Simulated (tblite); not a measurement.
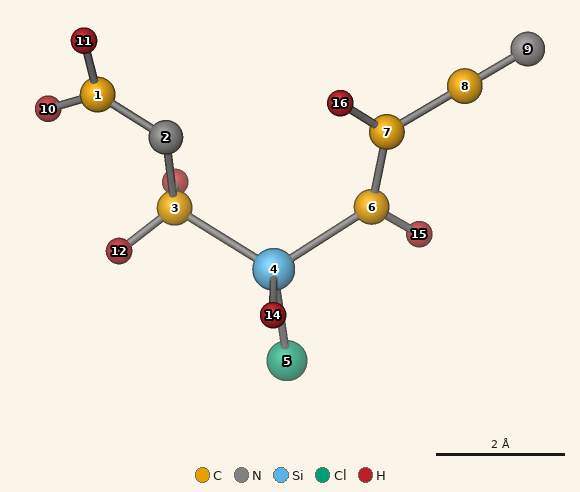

This is the input geometry for a relaxation of C5H7ClN2Si. Style: ball-and-stick. Shown from a free direction.

All numbers below come from tblite, GFN2-xTB geometry optimisation, gas phase.

```xyz
16

C    -2.1337    1.8995   -0.6316
N    -1.3762    1.0541   -0.0622
C    -1.3583   -0.2720   -0.7114
Si   -0.2813   -1.4614    0.2204
Cl   -0.1850   -3.2403   -0.7978
C     1.4735   -0.9551    0.3332
C     1.9081    0.2512    0.7486
C     3.2957    0.5859    0.8140
N     4.4198    0.8541    0.8569
H    -2.7437    1.6729   -1.5262
H    -2.2326    2.9220   -0.2288
H    -2.3897   -0.6752   -0.7586
H    -0.9932   -0.1674   -1.7286
H    -0.8104   -1.7786    1.5776
H     2.1869   -1.7081    0.0347
H     1.2124    1.0274    1.0745
```

> Where does the relaxation end?

The largest move after the best rigid fit is that of H10, 1.33 Å. Largest moves by element: H 1.33 Å, N 0.61 Å, C 0.47 Å, Cl 0.23 Å, Si 0.12 Å. Among the contacts that change: C3–Si4 1.855 → 1.921 Å, Si4–C6 1.830 → 1.884 Å, N2–C3 1.477 → 1.424 Å, Si4–Cl5 2.052 → 2.021 Å. Bond angles that change, for instance: C1–N2–C3 114.1° → 120.9°, Cl5–Si4–C6 103.0° → 109.1°, C3–Si4–C6 114.2° → 109.3°. Among other motions, groups turn about N2–C3 by about 70°, Si4–C6 by about 25°. The energy falls by 0.394 eV in 134 geometry steps. The run took 2.2 s on 1 thread of Arm Neoverse N1, with other jobs on the host.

Step by step:

```csv
step,"E − E(0), eV"
0,0.0000
1,-0.0891
2,-0.0876
3,-0.1334
4,-0.1424
5,-0.1496
6,-0.1656
7,-0.1713
8,-0.1747
9,-0.1772
10,-0.1798
17,-0.1930
23,-0.2022
30,-0.2400
36,-0.2901
43,-0.3294
49,-0.3447
56,-0.3565
62,-0.3607
69,-0.3650
75,-0.3694
82,-0.3747
88,-0.3776
95,-0.3833
101,-0.3860
108,-0.3893
114,-0.3909
121,-0.3929
127,-0.3939
134,-0.3945
```

Final geometry:

```xyz
16

C    -2.0587    1.7223   -0.2054
N    -1.0368    1.0967   -0.5709
C    -1.1369   -0.2216   -1.0995
Si   -0.3855   -1.4591    0.1634
Cl   -0.3705   -3.2962   -0.6785
C     1.3843   -0.9467    0.5584
C     1.8411    0.3019    0.4169
C     3.1665    0.6626    0.7259
N     4.2463    0.9553    0.9802
H    -3.0800    1.3343   -0.2820
H    -1.9352    2.7112    0.2096
H    -2.1717   -0.5029   -1.3491
H    -0.5430   -0.2513   -2.0167
H    -1.1976   -1.4909    1.3821
H     2.0681   -1.7038    0.9261
H     1.2019    1.0973    0.0541
```

The end point in the same view:

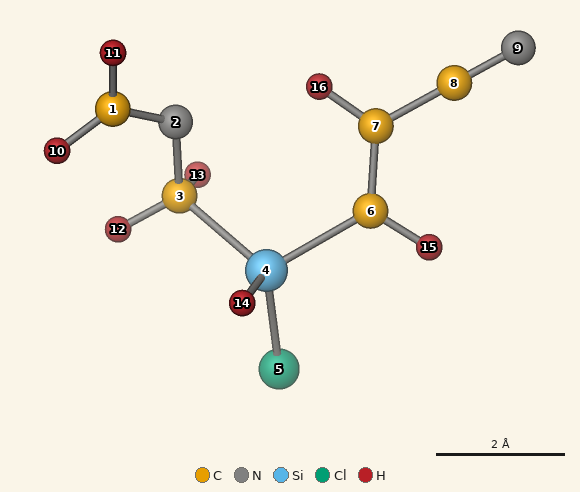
